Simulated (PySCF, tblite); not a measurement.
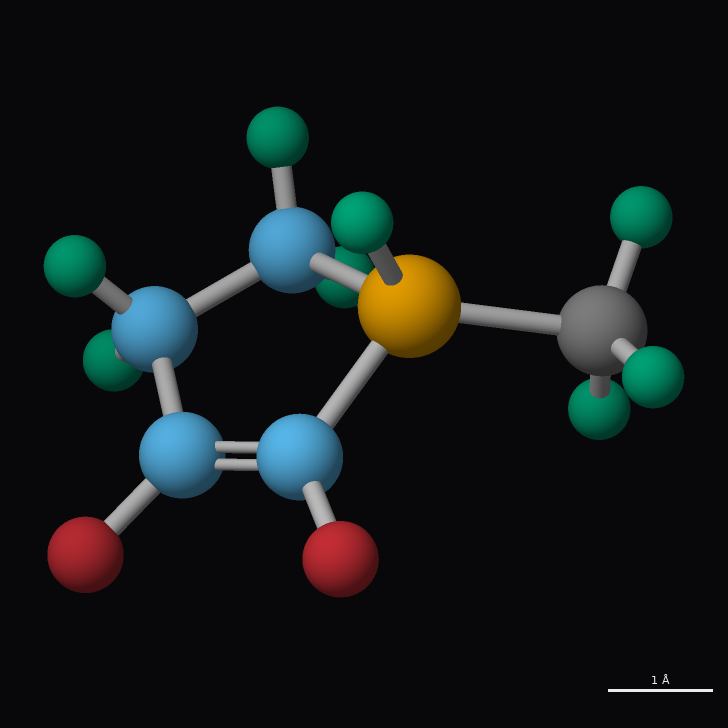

A ball-and-stick model of a molecule. Colours: boron grey, phosphorus orange, carbon blue, fluorine red, hydrogen teal.

The computed structure is the end point of a GFN2-xTB optimisation. A GFN2-xTB frequency run at this geometry shows a minimum.

**What is the molecular formula?**

C₄H₈BF₂P, 16 atoms: 4 carbon, 8 hydrogen, 1 boron, 2 fluorine and 1 phosphorus.

**How many bonds of each kind are drawn?**

4 C–H, 3 C–C, 3 B–H, 2 C–P, 2 C–F, 1 B–P, 1 P–H.

**Does it have rings?**

Independent rings (smallest set): 1 of 5 members.

**Give a SMILES string for it.**

[BH3-][P@H+]1CCC(F)=C1F

The parts below concern this one geometry. Atoms keep their numbers from picture to picture.

**Symmetry**

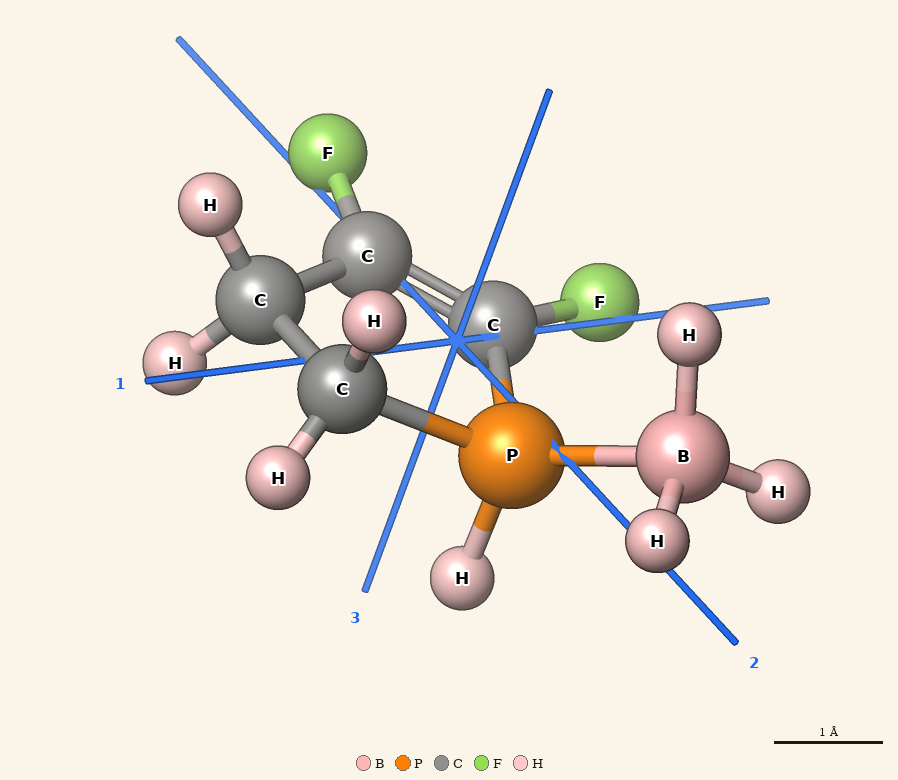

The three principal axes of inertia are drawn and numbered. Depth is shown by fading: the farther an atom, the more it takes the colour of the background. A GFN2-xTB frequency run at this geometry shows a minimum. Masses are those of the most abundant isotopes; constants are for the rigid equilibrium geometry.

**Which line is the a axis (least moment of inertia), which b and which c?**

a is line 2, b is line 1, c is line 3; the moments are 198, 364, 522 u Å².

**Classify the rotor and give the rotational constants (cm⁻¹).**

An asymmetric top (C1): A = 0.0850, B = 0.0464, C = 0.0323 cm⁻¹. Ray's parameter κ is −0.47, nearer the prolate limit.

**Charges**

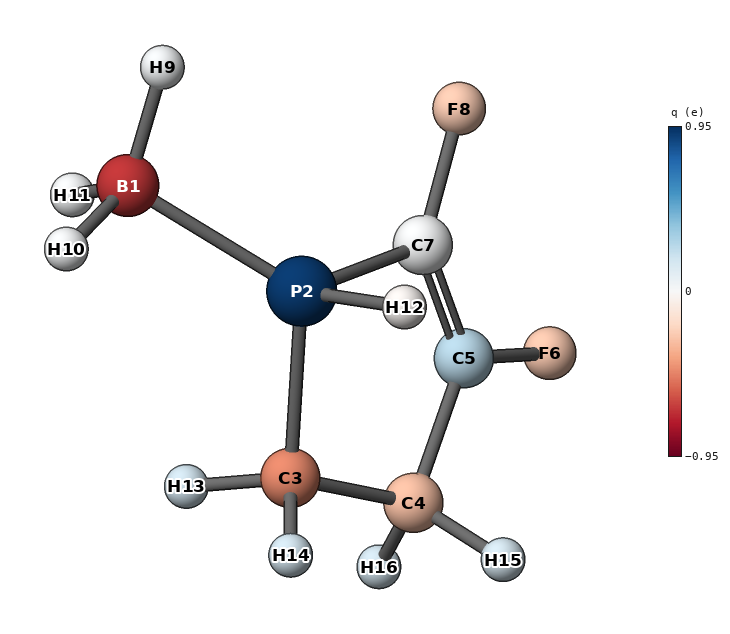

Atoms are coloured by their IAO charges. A GFN2-xTB frequency run at this geometry shows a minimum. Properties computed with PBE0/pcSseg-1, gas phase (PySCF 2.14.0).

Give the IAO charges atom by atom.

```json
{"atom": "B1", "value (e)": "−0.67"}
{"atom": "P2", "value (e)": "0.90"}
{"atom": "C3", "value (e)": "−0.45"}
{"atom": "C4", "value (e)": "−0.28"}
{"atom": "C5", "value (e)": "0.26"}
{"atom": "F6", "value (e)": "−0.25"}
{"atom": "C7", "value (e)": "0.01"}
{"atom": "F8", "value (e)": "−0.24"}
{"atom": "H9", "value (e)": "0.03"}
{"atom": "H10", "value (e)": "0.02"}
{"atom": "H11", "value (e)": "0.02"}
{"atom": "H12", "value (e)": "−0.02"}
{"atom": "H13", "value (e)": "0.17"}
{"atom": "H14", "value (e)": "0.17"}
{"atom": "H15", "value (e)": "0.16"}
{"atom": "H16", "value (e)": "0.17"}
```

**Quadrupole coupling**

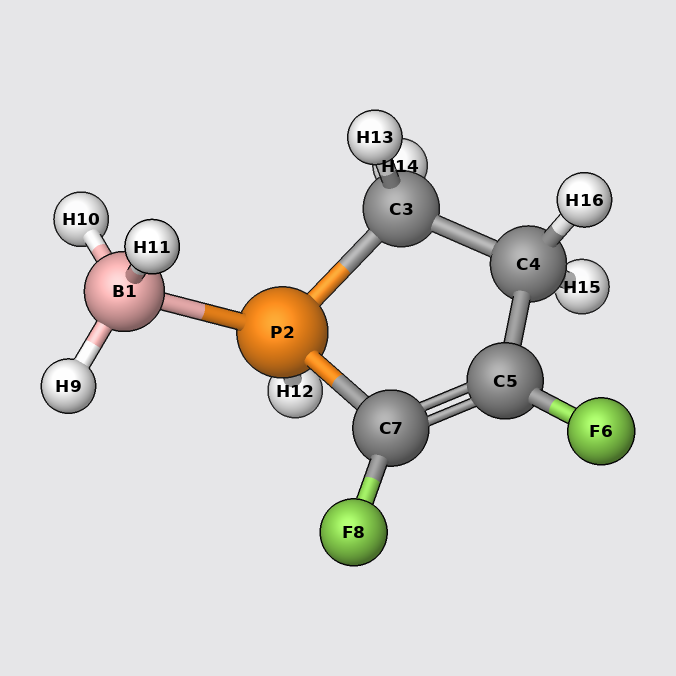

A GFN2-xTB frequency run at this geometry shows a minimum. Electric field gradients from the ground-state density, PBE0/pcSseg-1 (PySCF 2.14.0), non-relativistic apart from any core potentials.

Give the largest field-gradient component, the quadrupole coupling constant and the asymmetry for 11B at B1 (Q = 40.59 mb), 2H at H9 (Q = 2.86 mb), 2H at H10 (Q = 2.86 mb).

| atom | V_zz (a.u.) | e²qQ/h (MHz) | η |
| --- | --- | --- | --- |
| B1 | 0.217 | 2.07 | 0.06 |
| H9 | 0.234 | 0.157 | 0.07 |
| H10 | 0.231 | 0.155 | 0.07 |

**NMR shielding**

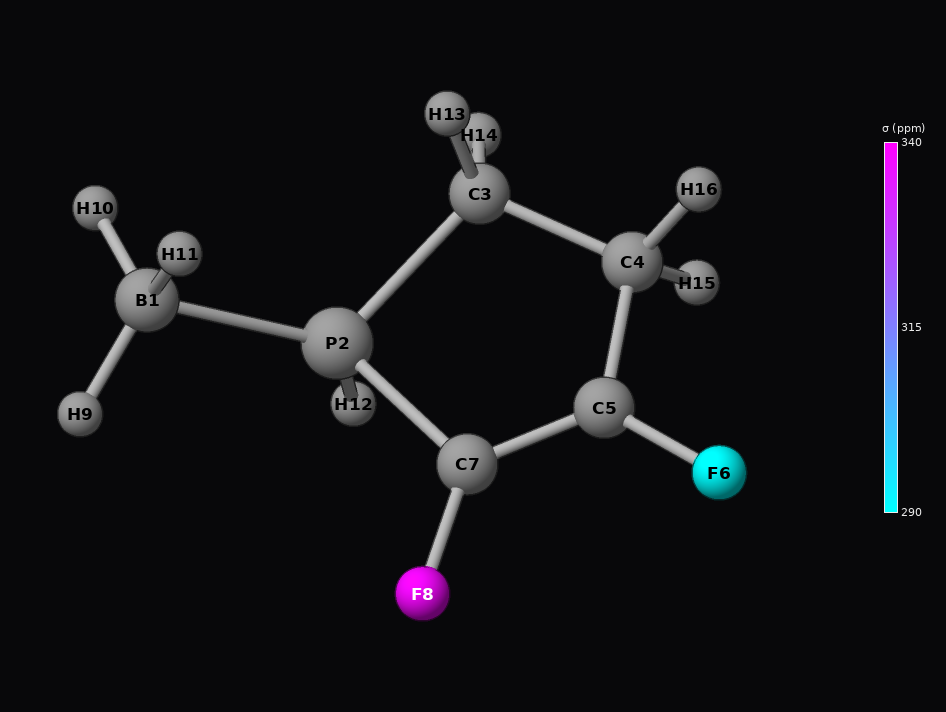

Atoms are coloured by their isotropic NMR shieldings (F only, the others grey). A GFN2-xTB frequency run at this geometry shows a minimum. Method: GIAO PBE0/pcSseg-1 NMR shielding, non-relativistic, gas phase (PySCF 2.14.0).

List the isotropic NMR shieldings of the F atoms.

| atom | σ (ppm) |
| --- | --- |
| F6 | 290.3 |
| F8 | 338.1 |

The geometry is semi-empirical. Around B, P such bond lengths and angles can be off by a tenth of an ångström or more and by several degrees, and values that hang on the shape move with them.

Timing: one of the runs behind this, the PBE0/pcSseg-1 NMR shielding run (16 atoms in its input), took 28 s of wall time on one thread (processor not recorded).
